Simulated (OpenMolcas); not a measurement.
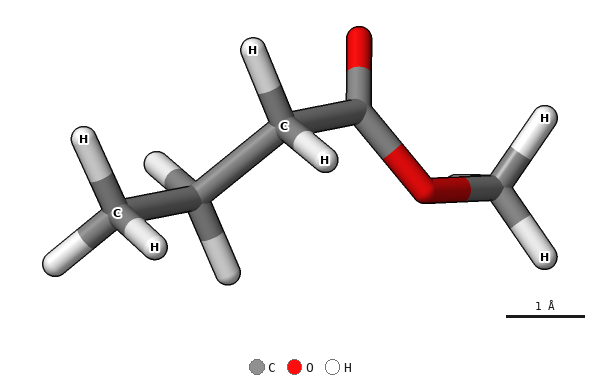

Figure 1. The structure as given in the input (stick view, seen at a tilt).

# Run report: C5H10O2, single-point calculation (part 1 of 2)

The run: single-point calculation of C5H10O2. Method and program: CASPT2/ANO-RCC-VDZP, DKH2 (OpenMolcas 26.06).

The geometry comes from this level: GFN2-xTB.

The program's output
```
--- Start Module: gateway ---

                                              &GATEWAY

                       available to each process: 1.9 GB of memory, 1 thread

++    Symmetry information:
      ---------------------

                    Character Table for C1

                             E
                    a        1  x, y, xy, Rz, z, xz, Ry, yz, Rx, I
--

++    Basis set information:
      ----------------------

      Basis set label: C.ANO-RCC...3S2P1D.

      Electronic valence basis set:
      ------------------
      Associated Effective Charge   6.000000 au
      Associated Actual Charge      6.000000 au
      Nuclear Model: Point charge

      Shell  nPrim  nBasis  Cartesian Spherical Contaminant
         s      14       3        X
         p       9       2        X
         d       4       1                 X

      Basis set label: O.ANO-RCC...3S2P1D.

      Electronic valence basis set:
      ------------------
      Associated Effective Charge   8.000000 au
      Associated Actual Charge      8.000000 au
      Nuclear Model: Point charge

      Shell  nPrim  nBasis  Cartesian Spherical Contaminant
         s      14       3        X
         p       9       2        X
         d       4       1                 X

      Basis set label: C.ANO-RCC...3S2P1D.

      Electronic valence basis set:
      ------------------
      Associated Effective Charge   6.000000 au
      Associated Actual Charge      6.000000 au
      Nuclear Model: Point charge

      Shell  nPrim  nBasis  Cartesian Spherical Contaminant
         s      14       3        X
         p       9       2        X
         d       4       1                 X

      Basis set label: H.ANO-RCC...2S1P.

      Electronic valence basis set:
      ------------------
      Associated Effective Charge   1.000000 au
      Associated Actual Charge      1.000000 au
      Nuclear Model: Point charge

      Shell  nPrim  nBasis  Cartesian Spherical Contaminant
         s       8       2        X
         p       4       1        X
--

++    Molecular structure info:
      -------------------------

                    ************************************************
                    **** Cartesian Coordinates / bohr, angstrom ****
                    ************************************************

     Center  Label                x              y              z                     x              y              z
        1      C1              -2.549656      -0.686651       4.478273             -1.349220      -0.363360       2.369800
        2      C2              -0.915421       0.422845       2.385458             -0.484420       0.223760       1.262330
        3      C3               0.107752      -1.651073       0.639238              0.057020      -0.873710       0.338270
        4      C4               1.750793      -0.485471      -1.379443              0.926480      -0.256900      -0.729970
        5      O5               4.017029      -0.342324      -1.316591              2.125720      -0.181150      -0.696710
        6      O6               0.344913       0.444161      -3.269226              0.182520       0.235040      -1.730000
        7      C7               1.681044       1.670782      -5.250037              0.889570       0.884140      -2.778200
        8      H8              -4.154090      -1.695859       3.683719             -2.198250      -0.897410       1.949340
        9      H9              -1.461401      -1.999028       5.625469             -0.773340      -1.057840       2.976870
       10      H10             -3.259891       0.806252       5.698242             -1.725060       0.426650       3.015380
       11      H11             -2.025673       1.756028       1.268781             -1.071940       0.929250       0.671410
       12      H12              0.671949       1.448229       3.214764              0.355580       0.766370       1.701180
       13      H13             -1.462194      -2.641289      -0.254811             -0.773760      -1.397710      -0.134840
       14      H14              1.246482      -2.981591       1.724602              0.659610      -1.577790       0.912620
       15      H15              0.267283       2.270430      -6.613493              0.141440       1.201460      -3.499710
       16      H16              2.717237       3.296589      -4.515368              1.437900       1.744480      -2.389430
       17      H17              3.023807       0.367986      -6.119538              1.600130       0.194730      -3.238320

                    *************************************************
                    **** InterNuclear Distances / bohr, angstrom ****
                    *************************************************

     Atom centers         bohr        angstrom
   15 H15       7 C7      2.053609        1.086723
   10 H10       1 C1      2.054633        1.087265
    9 H9        1 C1      2.054919        1.087416
    8 H8        1 C1      2.055244        1.087588
   13 H13       3 C3      2.060239        1.090231
   14 H14       3 C3      2.060340        1.090285
   17 H17       7 C7      2.063086        1.091738
   16 H16       7 C7      2.063173        1.091784
   11 H11       2 C2      2.063251        1.091825
   12 H12       2 C2      2.063712        1.092069
    5 O5        4 C4      2.271621        1.202090
    6 O6        4 C4      2.532192        1.339978
    7 C7        6 O6      2.685788        1.421258
    4 C4        3 C3      2.851892        1.509156
    2 C2        1 C1      2.877774        1.522852
    3 C3        2 C2      2.897810        1.533455
   10 H10       9 H9      3.333085        1.763793
    9 H9        8 H8      3.333599        1.764065
   10 H10       8 H8      3.334435        1.764507
   12 H12      11 H11     3.340472        1.767702
   17 H17      16 H16     3.353217        1.774446
   14 H14      13 H13     3.372063        1.784419
   16 H16      15 H15     3.384879        1.791201
   17 H17      15 H15     3.385515        1.791537
   15 H15       6 O6      3.811221        2.016812
   17 H17       6 O6      3.912359        2.070331
   16 H16       6 O6      3.913712        2.071047
   14 H14       4 C4      4.014977        2.124635
   13 H13       4 C4      4.029348        2.132239
   12 H12       1 C1      4.066068        2.151670
   11 H11       1 C1      4.067195        2.152267
   11 H11       3 C3      4.068926        2.153183
   12 H12       3 C3      4.069070        2.153259
   10 H10       2 C2      4.076528        2.157206
   13 H13       2 C2      4.081531        2.159853
    9 H9        2 C2      4.081818        2.160005
    8 H8        2 C2      4.082079        2.160143
   14 H14       2 C2      4.086654        2.162564
    6 O6        5 O5      4.232703        2.239850
    7 C7        4 C4      4.431229        2.344905
    6 O6        3 C3      4.440984        2.350068
    5 O5        3 C3      4.562952        2.414610
   13 H13       6 O6      4.676788        2.474849
   13 H13      11 H11     4.687775        2.480664
   12 H12      10 H10     4.694589        2.484269
   11 H11      10 H10     4.695263        2.484626
    4 C4        2 C2      4.701938        2.488158
   14 H14      12 H12     4.708926        2.491856
   12 H12       9 H9      4.716594        2.495914
   11 H11       8 H8      4.719916        2.497672
    3 C3        1 C1      4.767612        2.522911
   14 H14       9 H9      4.849209        2.566091
   13 H13       8 H8      4.863348        2.573573
   14 H14       5 O5      4.887792        2.586508
   17 H17       5 O5      4.955737        2.622463
   17 H17       4 C4      4.981712        2.636208
    7 C7        5 O5      4.998142        2.644903
   16 H16       4 C4      5.007197        2.649694
   16 H16       5 O5      5.016306        2.654515
   12 H12       4 C4      5.099985        2.698796
   11 H11       4 C4      5.128266        2.713761
   14 H14       1 C1      5.221123        2.762899
   13 H13       1 C1      5.235004        2.770245
    8 H8        3 C3      5.237764        2.771705
    9 H9        3 C3      5.238876        2.772294
   11 H11       6 O6      5.285280        2.796850
--

            Nuclear Potential Energy            313.61490282 au

--- Stop Module: gateway /rc=_RC_ALL_IS_WELL_ ---

--- Start Module: seward ---

                                              &SEWARD

                       available to each process: 1.9 GB of memory, 1 thread

               SEWARD will generate:
                  Multipole Moment integrals up to order  2
                  Kinetic Energy integrals
                  Nuclear Attraction integrals (point charge)
                  One-Electron Hamiltonian integrals
                  Velocity integrals
                  Relativistic Douglas-Kroll-Hess integrals:
                    - Parametrization         : EXP
                    - DKH order of Hamiltonian: 2
                    - DKH order of Properties : 0
                         - multipole moment operators
                         - electric potential operators
                         - contact operators
                  Orbital angular momentum around (  0.6485  -0.0636  -0.5793 )
                  Velocity quadrupole around (  0.6485  -0.0636  -0.5793 )
                  Atomic mean-field integrals
                  RI decomposed two-electron repulsion integrals stored Cholesky style
                   - acCD auxiliary basis
                   - CD Threshold:   1.00E-04

                   Integrals are discarded if absolute value <: 1.00E-14
                   Integral cutoff threshold is set to       <: 1.00E-16

            Nuclear Potential Energy            313.61490282 au

      Basis set specifications :
      Symmetry species         a
      Basis functions          148

--- Stop Module: seward /rc=_RC_ALL_IS_WELL_ ---
--- Module seward spent 8 seconds ---

--- Start Module: rasscf ---

                                              &RASSCF

                       available to each process: 1.9 GB of memory, 1 thread

      Header of the ONEINT file:
      --------------------------

      OrdInt status: non-squared

      Cartesian coordinates in angstrom:
      -----------------------------------------------------
      No.  Label        X            Y            Z
      -----------------------------------------------------
       1   C1        -1.34922000  -0.36336000   2.36980000
       2   C2        -0.48442000   0.22376000   1.26233000
       3   C3         0.05702000  -0.87371000   0.33827000
       4   C4         0.92648000  -0.25690000  -0.72997000
       5   O5         2.12572000  -0.18115000  -0.69671000
       6   O6         0.18252000   0.23504000  -1.73000000
       7   C7         0.88957000   0.88414000  -2.77820000
       8   H8        -2.19825000  -0.89741000   1.94934000
       9   H9        -0.77334000  -1.05784000   2.97687000
      10   H10       -1.72506000   0.42665000   3.01538000
      11   H11       -1.07194000   0.92925000   0.67141000
      12   H12        0.35558000   0.76637000   1.70118000
      13   H13       -0.77376000  -1.39771000  -0.13484000
      14   H14        0.65961000  -1.57779000   0.91262000
      15   H15        0.14144000   1.20146000  -3.49971000
      16   H16        1.43790000   1.74448000  -2.38943000
      17   H17        1.60013000   0.19473000  -3.23832000
      -----------------------------------------------------
      Nuclear repulsion energy =  313.61490282

++    Wave function specifications:
      -----------------------------

      Number of closed shell electrons          52
      Number of electrons in active shells       4
      Max number of holes in RAS1 space          0
      Max nr of electrons in RAS3 space          0
      Number of inactive orbitals               26
      Number of active orbitals                  4
      Number of secondary orbitals             118
      Spin quantum number                      0.0
      State symmetry                             1
--

++    Orbital specifications:
      -----------------------

      Symmetry species                           1
                                                 a
      Frozen orbitals                            0
      Inactive orbitals                         26
      Active orbitals                            4
      RAS1 orbitals                              0
      RAS2 orbitals                              4
      RAS3 orbitals                              0
      Secondary orbitals                       118
      Deleted orbitals                           0
      Number of basis functions                148
--

++    CI expansion specifications:
      ----------------------------

      Number of CSFs                            20
      Number of spin combinations               21
      Number of determinants                    36
      Number of root(s) required                 1
      Root chosen for geometry opt.              1
      CI root used                               1

      highest root included in the CI            1
      max. size of the explicit Hamiltonian     20
--

++    Optimization specifications:
      ----------------------------

      RASSCF algorithm: LK RI/DF
      Maximum number of macro iterations       200
      Maximum number of SX iterations          100
      Threshold for RASSCF energy            1.000E-08
      Threshold for max MO rotation          1.000E-01
      Threshold for max BLB element          1.000E-04
      Level shift parameter                  5.000E-01
      Make Quasi-Newton update
--

      The MO-coefficients are taken from the file:
      step2.RasOrb
      Title: RASSCF average (pseudo-natural) orbitals

      Total molecular charge    0.00

      ************************************************************************************************************************
      *                                            Wave function control section                                             *
      ************************************************************************************************************************
```

Cost: the OpenMolcas run behind this (17 atoms in its input) took 26 s (wall time) on one thread of Arm Neoverse V1. The command was `pymolcas step3.inp > step3.log`. The host was shared with other jobs, which can slow a run.
